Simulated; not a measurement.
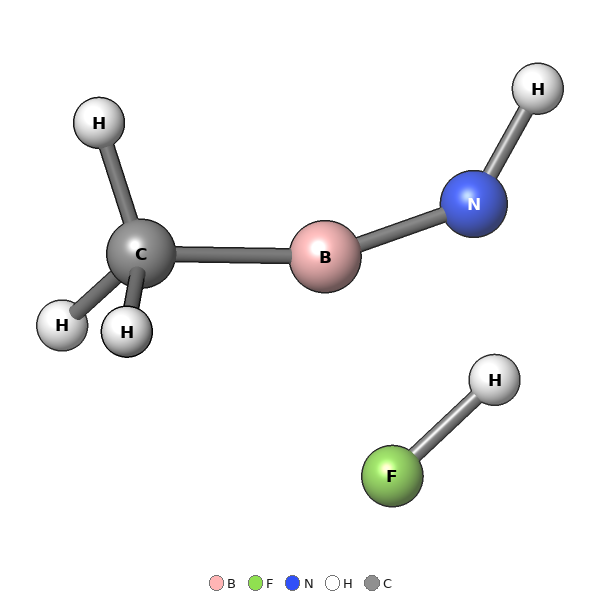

The picture shows the input geometry.

Input:

```yaml
crystal:
  periodic: [false, false, false]
  atoms:
    - {symbol: B, position_ang: [0.058367, -0.242166, -0.006525]}
    - {symbol: F, position_ang: [0.116893, -0.068574, 1.866713]}
    - {symbol: N, position_ang: [0.195337, -1.539044, 0.133250]}
    - {symbol: H, position_ang: [0.311184, -1.109558, 1.485788]}
    - {symbol: C, position_ang: [-0.255344, 1.093548, -0.641343]}
    - {symbol: H, position_ang: [0.313546, -2.364592, -0.513345]}
    - {symbol: H, position_ang: [0.568404, 1.759955, -0.371151]}
    - {symbol: H, position_ang: [-1.140842, 1.615093, -0.139194]}
    - {symbol: H, position_ang: [-0.473947, 0.937009, -1.709077]}
basis:
  gaussian: {orbitals: def2-mTZVP}
hamiltonian: {xc: {name: wB97X-V}}
saddle:
  f_tol: 0.05
  max_steps: 40
  mode_guess:
    - [-0.0228, -0.1524, -0.4856]
    - [0.0833, -0.3215, 0.3463]
    - [-0.0182, 0.0132, -0.2382]
    - [-0.0300, 0.5126, 0.4270]
    - [-0.0003, 0.0113, 0.0097]
    - [-0.0135, -0.0365, -0.0671]
    - [0.0043, -0.0072, 0.0022]
    - [-0.0098, -0.0196, -0.0053]
    - [0.0070, 0.0001, 0.0111]
```

It was started with:

```sh
dft run in.yaml --threads 2 --pin off --events-out ev --progress --plain --max-ram 4352MiB
```

Output (its end):

```
mean field -6001.93017967 eV, -220.5668658484 hartree, gradient 2.5e-5 eV, S^2 0.000000; 1 other end points of the search recorded, 0 dependent functions left out
the calculation of the forces begins
reference -6001.93017784 eV, -220.5668657811 hartree; 16, 16 occupied and 75, 75 virtual orbitals, 896 factors
saddle step  10: F+E_penalty+E_count = -6001.93017967 eV  max|allowed force component| = 2.325e-3 eV/Å  curvature = -9.7111 eV/Å² (error put at 0.0062; -9.7170 at half of saddle.amplitude)  mode residual = 3.63e-1 eV/Å²  Δτ_max = 0.0125 Å  (1 rotations, 48 force calls, 795 SCF iters)  order check (unasked): unresolved, curvature across the mode = +0.0812 eV/Å² (40 force calls)  cluster: 3 rotations left out, max|force component along them| = 3.495e-7 eV/Å
saddle search: converged; its order check could not tell the order of the point: after 35 rotations it read +0.081 eV/Å² across the mode with a residual of 8.96e-2 eV/Å², and holds the second-lowest curvature to +0.082 eV/Å² at the most. That shows no second curvature under the negative of saddle.curvature_tol, and does not show that there is none
Total energy: -6001.93017784 eV, -220.5668657811 hartree
Atom 0 at     0.008567    -0.280847     0.005144 Å, force    -0.000125     0.000974     0.000423 eV/Å
Atom 1 at     0.194935    -0.091929     1.834589 Å, force     0.000405    -0.001805    -0.001114 eV/Å
Atom 2 at     0.217072    -1.566259     0.143645 Å, force     0.000254    -0.000109     0.000828 eV/Å
Atom 3 at     0.307524    -1.102681     1.505048 Å, force    -0.000395     0.001466     0.000299 eV/Å
Atom 4 at    -0.271361     1.106208    -0.612118 Å, force    -0.000567     0.002137     0.000723 eV/Å
Atom 5 at     0.262359    -2.355401    -0.476568 Å, force     0.000012    -0.000536    -0.000582 eV/Å
Atom 6 at     0.548034     1.798894    -0.401706 Å, force    -0.001779    -0.001283    -0.000503 eV/Å
Atom 7 at    -1.184627     1.540484    -0.196330 Å, force     0.002325    -0.000807    -0.001936 eV/Å
Atom 8 at    -0.388905     1.033202    -1.696588 Å, force    -0.000129    -0.000036     0.001861 eV/Å
Dipole moment:    -0.054255     0.026560    -0.428921 e Å
```

Self-consistency was reached.

Cost: the run behind this (9 atoms in its input) took 5.5 min (wall time) on 2 threads of Arm Neoverse V1. The host was shared, and the program was a development build.
